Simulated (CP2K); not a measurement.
# Near-edge X-ray absorption of azomethane by TDDFT

Wanted: line positions and strengths at the C K edge of azomethane.

Calculated with CP2K 2026.2; linear-response TDDFT with core-valence separation, all-electron GAPW.

## (1) Starting point

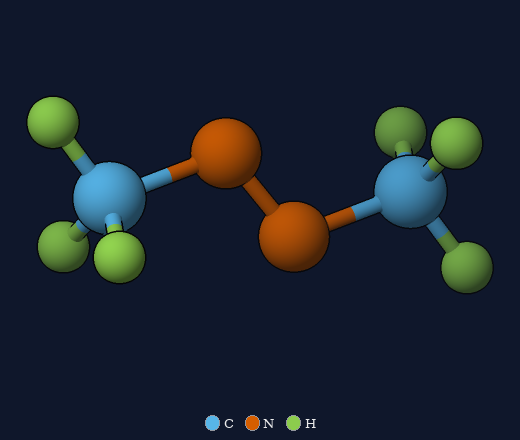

The starting structure, seen tilted (carbon blue, nitrogen orange, hydrogen green).

Bond lengths: C1–N2 1.463 Å, N2–N3 1.248 Å, N3–C4 1.463 Å, C1–H5 1.095 Å, C1–H6 1.094 Å, C1–H7 1.095 Å, C4–H8 1.095 Å, C4–H9 1.094 Å, C4–H10 1.095 Å. Angles: C1–N2–N3 111.8°, N2–C1–H5 111.0°, N2–C1–H6 109.3°, N2–C1–H7 111.0°, H5–C1–H6 108.1°, H5–C1–H7 109.2°, H6–C1–H7 108.1°, N2–N3–C4 111.8°, N3–C4–H8 111.0°, N3–C4–H9 109.3°, N3–C4–H10 111.0°, H8–C4–H9 108.1°, H8–C4–H10 109.2°, H9–C4–H10 108.1°.

## (2) Relaxing the start structure

The start structure is a rough guess, built from the bonding pattern.

Contents of run.inp:

```
&GLOBAL
  PROJECT mol
  RUN_TYPE GEO_OPT
  PRINT_LEVEL LOW
  PREFERRED_DIAG_LIBRARY SCALAPACK
&END GLOBAL
&MOTION
  &GEO_OPT
    OPTIMIZER BFGS
    MAX_ITER 60
    MAX_FORCE 6.0E-4
    MAX_DR 6.0E-3
    RMS_DR 3.0E-3
  &END GEO_OPT
&END MOTION
&FORCE_EVAL
  &DFT
    BASIS_SET_FILE_NAME BASIS_MOLOPT_UZH
    POTENTIAL_FILE_NAME POTENTIAL_UZH
    CHARGE 0
    &MGRID
      CUTOFF 320
      REL_CUTOFF 40
    &END MGRID
    &SCF
      EPS_SCF 1.0E-6
      MAX_SCF 60
    &END SCF
    &XC
      &XC_FUNCTIONAL PBE
      &END XC_FUNCTIONAL
    &END XC
  &END DFT
  &SUBSYS
    &CELL
      ABC 12 12 12
      PERIODIC XYZ
    &END CELL
    &TOPOLOGY
      &CENTER_COORDINATES
      &END CENTER_COORDINATES
    &END TOPOLOGY
    &COORD
      C     1.763500   -0.148600   -0.275900
      N     0.326500   -0.420900   -0.325000
      N    -0.326500    0.420900    0.325000
      C    -1.763500    0.148600    0.275900
      H     1.992200    0.831700   -0.707100
      H     2.294800   -0.908200   -0.856700
      H     2.135000   -0.185400    0.753600
      H    -2.135000    0.185400   -0.753600
      H    -2.294800    0.908200    0.856700
      H    -1.992200   -0.831700    0.707100
    &END COORD
    &KIND C
      BASIS_SET TZV2P-MOLOPT-PBE-GTH-q4
      POTENTIAL GTH-PBE-q4
    &END KIND
    &KIND N
      BASIS_SET TZV2P-MOLOPT-PBE-GTH-q5
      POTENTIAL GTH-PBE-q5
    &END KIND
    &KIND H
      BASIS_SET TZV2P-MOLOPT-PBE-GTH-q1
      POTENTIAL GTH-PBE-q1
    &END KIND
  &END SUBSYS
&END FORCE_EVAL
```

Started as:

```console
> OMP_NUM_THREADS=4 cp2k.psmp -i run.inp -o run.out
```

Numbers of over 12 decimals in the logs are rounded to 6 here.

Output:

```text
 [... set-up and first SCF ...]
    13 DIIS/Diag.  0.25E-06    0.7     0.00000021       -34.7806540326 -6.61E-13
  *** SCF run converged in    13 steps ***
  Electronic density on regular grids:        -23.9999999999        0.0000000001
  Core density on regular grids:               23.9999999985       -0.0000000015
  Total charge density on r-space grids:       -0.0000000014
  Total charge density g-space grids:          -0.0000000014
  Overlap energy of the core charge distribution:               1.75054e-06
[...]
Total charge density on r-space grids:       -0.0000000014
  Total charge density g-space grids:          -0.0000000014
  Overlap energy of the core charge distribution:               1.61698e-06
  Self energy of the core charge distribution:                -84.796275
  Core Hamiltonian energy:                                     25.789087
  Hartree energy:                                              34.845064
  Exchange-correlation energy:                                -10.619075
  Total energy:                                               -34.781196
 ENERGY| Total FORCE_EVAL ( QS ) energy [hartree]            -34.781196
```

Elapsed: 53 s, on 4 threads of Arm Neoverse V1, shared host; peak memory 1.1 GiB; 2.2 min of CPU time.

The optimisation converged. Bond lengths (Å): C1–N2 1.478, N2–N3 1.245, N3–C4 1.478, C–H 1.095 to 1.099.

## (3) C K edge, PBEh(45%), aug-cc-pVDZ

One atom of each bonding pattern is excited: C1 (bonded to N and 3 H), counted 2 times.

Contents of run.inp:

```
&GLOBAL
  PROJECT mol
  RUN_TYPE ENERGY
  PRINT_LEVEL LOW
  PREFERRED_DIAG_LIBRARY SCALAPACK
&END GLOBAL
&FORCE_EVAL
  &DFT
    BASIS_SET_FILE_NAME EMSL_BASIS_SETS
    POTENTIAL_FILE_NAME POTENTIAL
    AUTO_BASIS RI_XAS MEDIUM
    CHARGE 0
    &MGRID
      CUTOFF 300
      REL_CUTOFF 50
      NGRIDS 5
    &END MGRID
    &QS
      METHOD GAPW
    &END QS
    &POISSON
      PERIODIC NONE
      PSOLVER WAVELET
    &END POISSON
    &SCF
      SCF_GUESS ATOMIC
      EPS_SCF 1.0E-07
      MAX_SCF 60
    &END SCF
    &XC
      &XC_FUNCTIONAL
        &HYB_GGA_XC_PBEH
          _BETA 0.45
        &END HYB_GGA_XC_PBEH
      &END XC_FUNCTIONAL
      &HF
        FRACTION 0.45
        &MEMORY
          MAX_MEMORY 6000
        &END MEMORY
      &END HF
    &END XC
    &XAS_TDP
      &DONOR_STATES
        DEFINE_EXCITED BY_INDEX
        ATOM_LIST 1
        STATE_TYPES 1s
        N_SEARCH 4
        LOCALIZE
      &END DONOR_STATES
      TAMM_DANCOFF T
      N_EXCITED 30
      GRID C 150 200
      &KERNEL
        RI_REGION 3
        &XC_FUNCTIONAL
          &HYB_GGA_XC_PBEH
            _BETA 0.45
          &END HYB_GGA_XC_PBEH
        &END XC_FUNCTIONAL
        &EXACT_EXCHANGE
          FRACTION 0.45
        &END EXACT_EXCHANGE
      &END KERNEL
    &END XAS_TDP
    &LOCALIZE
    &END LOCALIZE
  &END DFT
  &SUBSYS
    &CELL
      ABC 13 13 13
      PERIODIC NONE
    &END CELL
    &TOPOLOGY
      &CENTER_COORDINATES
      &END CENTER_COORDINATES
    &END TOPOLOGY
    &COORD
      C     1.778473   -0.151136   -0.281670
      N     0.325116   -0.417049   -0.328693
      N    -0.325116    0.417049    0.328693
      C    -1.778473    0.151136    0.281670
      H     1.994277    0.841710   -0.700804
      H     2.292034   -0.920875   -0.867137
      H     2.134943   -0.173985    0.758030
      H    -2.134943    0.173985   -0.758030
      H    -2.292034    0.920875    0.867137
      H    -1.994277   -0.841710    0.700804
    &END COORD
    &KIND C
      BASIS_SET aug-cc-pVDZ
      POTENTIAL ALL
    &END KIND
    &KIND N
      BASIS_SET aug-cc-pVDZ
      POTENTIAL ALL
    &END KIND
    &KIND H
      BASIS_SET aug-cc-pVDZ
      POTENTIAL ALL
    &END KIND
  &END SUBSYS
&END FORCE_EVAL
```

Output:

```text
[banner, memory and clock lines left out]
 [... set-up lines ...]
 [... banner ...]
 TOTAL NUMBERS AND MAXIMUM NUMBERS
  Total number of            - Atomic kinds:                                   3
                             - Atoms:                                         10
                             - Shell sets:                                    62
                             - Shells:                                        66
                             - Primitive Cartesian functions:                110
                             - Cartesian basis functions:                    154
                             - Spherical basis functions:                    146
  Maximum angular momentum of the orbital basis functions:                     2
 SCF PARAMETERS         Density guess:                                    ATOMIC
                        max_scf:                                              60
                        max_scf_history:                                       0
                        max_diis:                                              4
                        eps_scf:                                        1.00E-07
                        eps_scf_history:                                0.00E+00
                        eps_diis:                                       1.00E-01
                        eps_eigval:                                     1.00E-05
                        level_shift [a.u.]:                             0.000000
                        Mixing method:                           DIRECT_P_MIXING
                        No outer SCF
 Extrapolation method: initial_guess
 Number of electrons:                                                         32
 Number of occupied orbitals:                                                 16
 Number of molecular orbitals:                                                16
 Number of orbital functions:                                                146
 Number of independent orbital functions:                                    146
 SCF WAVEFUNCTION OPTIMIZATION
  Step     Update method      Time    Convergence         Total energy    Change
     1 P_Mix/Diag. 0.40E+00    5.6     0.51426356      -189.9222849878 -1.90E+02
     2 P_Mix/Diag. 0.40E+00    1.7     0.31932868      -189.4338009833  4.88E-01
     3 P_Mix/Diag. 0.40E+00    1.7     0.19709159      -189.2350988612  1.99E-01
     4 P_Mix/Diag. 0.40E+00    1.7     0.12149273      -189.1521570466  8.29E-02
     5 P_Mix/Diag. 0.40E+00    1.7     0.07488917      -189.1159195204  3.62E-02
     6 DIIS/Diag.  0.34E-02    1.7     0.04859880      -189.0992061408  1.67E-02
     7 DIIS/Diag.  0.39E-03    1.7     0.00134679      -189.0816593525  1.75E-02
     8 DIIS/Diag.  0.19E-03    1.7     0.00016518      -189.0816600832 -7.31E-07
     9 DIIS/Diag.  0.20E-03    1.7     0.00010757      -189.0816600927 -9.47E-09
    10 DIIS/Diag.  0.11E-04    1.7     0.00002463      -189.0816601462 -5.35E-08
    11 DIIS/Diag.  0.55E-05    1.8     0.00000400      -189.0816601468 -5.67E-10
    12 DIIS/Diag.  0.26E-05    1.7     0.00000182      -189.0816601468 -2.00E-11
    13 DIIS/Diag.  0.79E-06    1.8     0.00000029      -189.0816601468 -7.02E-12
    14 DIIS/Diag.  0.11E-06    1.8     0.00000008      -189.0816601468 -5.12E-13
  *** SCF run converged in    14 steps ***
  Electronic density on regular grids:        -24.4964877585        7.5035122415
  Core density on regular grids:               32.0000000000       -0.0000000000
  Hard and soft densities (Lebedev):         -149.5466203012     -142.0431079244
  Total Rho_soft + Rho1_hard - Rho1_soft      -32.0000001353
  Total charge density (r-space):              -0.0000001353
  Total Rho_soft + Rho0_soft (g-space):        -0.0000001878
  Overlap energy of the core charge distribution:               4.50867e-06
  Self energy of the core charge distribution:               -162.287490
  Core Hamiltonian energy:                                    -26.682989
  Hartree energy:                                              60.226788
  Exchange-correlation energy:                                 -6.453274
  Hartree-Fock Exchange energy:                               -11.518047
  GAPW| Exc from hard and soft atomic rho1:                    -8.626480
  GAPW| local Eh = 1 center integrals:                        -33.740172
  Total energy:                                              -189.081660
  !===========================================================================!
  !                              XAS TDP                                      !
  !    Starting TDDFPT driven X-rays absorption spectroscopy calculations     !
  !===========================================================================!
  # Create and initialize the XAS_TDP environment
 LOCALIZE| The spread relative to a set of orbitals is computed
 LOCALIZE| Orbitals to be localized: Those with index between          1 and        4
 LOCALIZE| Spread defined by the Berry phase operator
 LOCALIZE| Optimal unitary transformation generated by Jacobi algorithm
  XAS_TDP| Reference calculation: Restricted Closed-Shell Kohn-Sham
  XAS_TDP| Tamm-Dancoff Approximation (TDA): On
  XAS_TDP| Transition Dipole Representation: VELOCITY
  XAS_TDP| EPS_PGF_XAS: 1.0E-05 (= EPS_PGF_ORB)
  XAS_TDP| EPS_FILTER: 1.0E-10
  XAS_TDP| Radial Grid(s) Info: Kind,  na,  nr
                                   C, 150, 200
  XAS_TDP| RI Region's Radius:  3.00 Ang
  XAS_TDP| XC Kernel Functional(s) used for the kernel:
 [... set-up lines ...]
  XAS_TDP| Exact Exchange Kernel: Yes
  EXACT_EXCHANGE| Scale: 0.450
  EXACT_EXCHANGE| Potential : Coulomb
  EXACT_EXCHANGE| EPS_SCREENING: 1.0E-08
  XAS_TDP| Overlap matrix occupation:  1.00
  # Localizing core orbitals for better identification
    Spread Functional     sum_in -w_i ln(|z_in|^2)    sum_in w_i(1-|z_in|^2)
                          sum_in w_i(1-|z_in|^2)/n
    Initial Spread (Berry) :                29.9298684158       21.3033898463
                                             5.3258474616
    Localization by iterative Jacobi rotation
    Localization  for spin   1 converged in      2 iterations
    Spread Functional     sum_in -w_i ln(|z_in|^2)    sum_in w_i(1-|z_in|^2)
                          sum_in w_i(1-|z_in|^2)/n
    Total Spread (Berry) :                   0.3385567271        0.3382362273
                                             0.0845590568
  # Diagonalize localized MOs wrt the KS matrix in the subspace of each excited
    atom for better donor state identification.
  # Assign the relevant subset of the    4  lowest energy MOs to excited atoms
                    Associated    Associated        Distance to   MO spread (Ang^2)
  Spin  MO index    atom index     atom kind    MO center (Ang)   -w_i ln(|z_ij|^2)
     1         3             1             C          3.540E-05           2.756E-02
  # Integrating the xc kernel on the atomic grids ...
      Excited atom, natoms in RI_REGION:
                 1                    6
  # Computing the RI 3-center Coulomb integrals ...
  # Computing the RI 3-center Exchange integrals for batch    1(/   1) of 1 atoms of kind: C
  # Start of calculations for donor state of type 1s for atom   1 of kind C
    The following localized MO(s) have been associated with the donor state(s)
    based on the overlap with the components of a minimal STO basis:
                                             Spin   MO index     overlap(sum)
                                                1          3          0.99484
    The next best overlap for spin 1 is 0.00000 for MO with index    1
    Mulliken population analysis retricted to the associated MO(s) yields:
                                                  Spin  MO index     charge
                                                     1         3      0.995
    Calculations done:
    First singlet XAS excitation energy (eV):                282.651247
  !===========================================================================!
  !     End of TDDFPT driven X-rays absorption spectroscopy calculations      !
  !===========================================================================!
 ENERGY| Total FORCE_EVAL ( QS ) energy [hartree]           -189.081660
```

Wall time 33 s (4 threads); peak memory 1.7 GiB; 84 s of CPU time.

146 basis functions. The leading line of an atom is its first one with 35 % of the strongest within 2.5 eV of its lowest line over the strength cut. The first lines with a strength over 0.0015, states within 0.01 eV together:

```csv
atom,energy (eV),states,"strength, one atom"
"C1 (bonded to N and 3 H), 2 alike",284.38,1,0.0111
,285.21,1,0.0224
,285.26,1,0.0085
,285.31,1,0.0188
,285.97,1,0.0042
,286.43,1,0.0034
,286.61,1,0.0024
```

On this uncorrected scale the thresholds (GW2X ionisation energy less its shift, from the run below) lie at C1 286.4 eV; lines above them are discretised continuum.

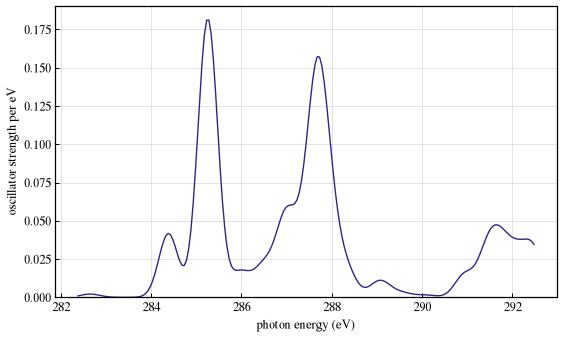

The C K spectrum of all atoms, Gaussian full width 0.5 eV.

## (4) GW2X correction, C K edge

Changed: GW2X switched on. The orbitals of the earlier run with this functional and basis are copied in, so most of the SCF is skipped.

Changes to run.inp since step 3:

```diff
@@ -25,3 +25,3 @@
     &SCF
-      SCF_GUESS ATOMIC
+      SCF_GUESS RESTART
       EPS_SCF 1.0E-07
@@ -64,2 +64,4 @@
       &END KERNEL
+      &GW2X
+      &END GW2X
     &END XAS_TDP
```

Output:

```text
 [... SCF ...]
 Total energy:                                              -189.081660
 [...]
  # Start of calculations for donor state of type 1s for atom   1 of kind C
    The following localized MO(s) have been associated with the donor state(s)
    based on the overlap with the components of a minimal STO basis:
                                             Spin   MO index     overlap(sum)
                                                1          3          0.99484
    The next best overlap for spin 1 is 0.00000 for MO with index    1
    Mulliken population analysis retricted to the associated MO(s) yields:
                                                  Spin  MO index     charge
                                                     1         3      0.995
    - GW2X correction for donor MO with spin  1 and MO index    3:
                             iteration                convergence (eV)
                                     1                       11.319478
                                     2                        1.365652
                                     3                        0.009500
      Final GW2X shift for this donor MO (eV):   6.397185
    Calculations done:
    First singlet XAS excitation energy (eV):                289.048431
    Ionization potentials for XPS (GW2X):                    292.810989
  !===========================================================================!
  !     End of TDDFPT driven X-rays absorption spectroscopy calculations      !
  !===========================================================================!
 ENERGY| Total FORCE_EVAL ( QS ) energy [hartree]           -188.079518
```

The job ended after 11 s (4 threads; peak memory 1.6 GiB; 27 s of CPU time).

The closing ENERGY line (-188.080 Ha) differs from the SCF total energy (-189.082 Ha); it is printed after the GW2X step and isn't used here.

Against PBEh(45%) in aug-cc-pVDZ, the leading line moves by +6.40 eV, to 290.78 eV.

```csv
atom,GW2X shift (eV),core ionisation energy (eV),leading line (eV),term value (eV)
C1,6.40,292.81,290.78,2.03
```

## (5) Another functional, C K edge

Changed: functional from PBEh(45%) to PBEh(60%).

Changes to run.inp since step 3:

```diff
@@ -32,3 +32,3 @@
         &HYB_GGA_XC_PBEH
-          _BETA 0.45
+          _BETA 0.60
         &END HYB_GGA_XC_PBEH
@@ -36,3 +36,3 @@
       &HF
-        FRACTION 0.45
+        FRACTION 0.6
         &MEMORY
@@ -57,3 +57,3 @@
           &HYB_GGA_XC_PBEH
-            _BETA 0.45
+            _BETA 0.60
           &END HYB_GGA_XC_PBEH
@@ -61,3 +61,3 @@
         &EXACT_EXCHANGE
-          FRACTION 0.45
+          FRACTION 0.6
         &END EXACT_EXCHANGE
```

Output:

```text
 [... SCF ...]
 Total energy:                                              -189.093673
 [...]
  # Start of calculations for donor state of type 1s for atom   1 of kind C
    The following localized MO(s) have been associated with the donor state(s)
    based on the overlap with the components of a minimal STO basis:
                                             Spin   MO index     overlap(sum)
                                                1          3          0.99541
    The next best overlap for spin 1 is 0.00000 for MO with index    1
    Mulliken population analysis retricted to the associated MO(s) yields:
                                                  Spin  MO index     charge
                                                     1         3      0.996
    Calculations done:
    First singlet XAS excitation energy (eV):                287.706321
  !===========================================================================!
  !     End of TDDFPT driven X-rays absorption spectroscopy calculations      !
  !===========================================================================!
 ENERGY| Total FORCE_EVAL ( QS ) energy [hartree]           -189.093673
```

Elapsed: 35 s, on 4 threads; peak memory 1.7 GiB.

For C1 the rule picks another line of the list in the two runs, so no shift is given.

(Continued in part 2 of 2.)

[Banner, clock and machine lines of the logs are left out without a mark of their own.]

[Logs are printed without paths, hosts, clocks, repeated set-up lines and the standing remarks that a program may print on its own settings, such as how far it seeks lower states.]

[Hosts, paths, dates, database ids (printed as entryN), source tags and the programs' standing remarks are cut or masked in the printed files.]
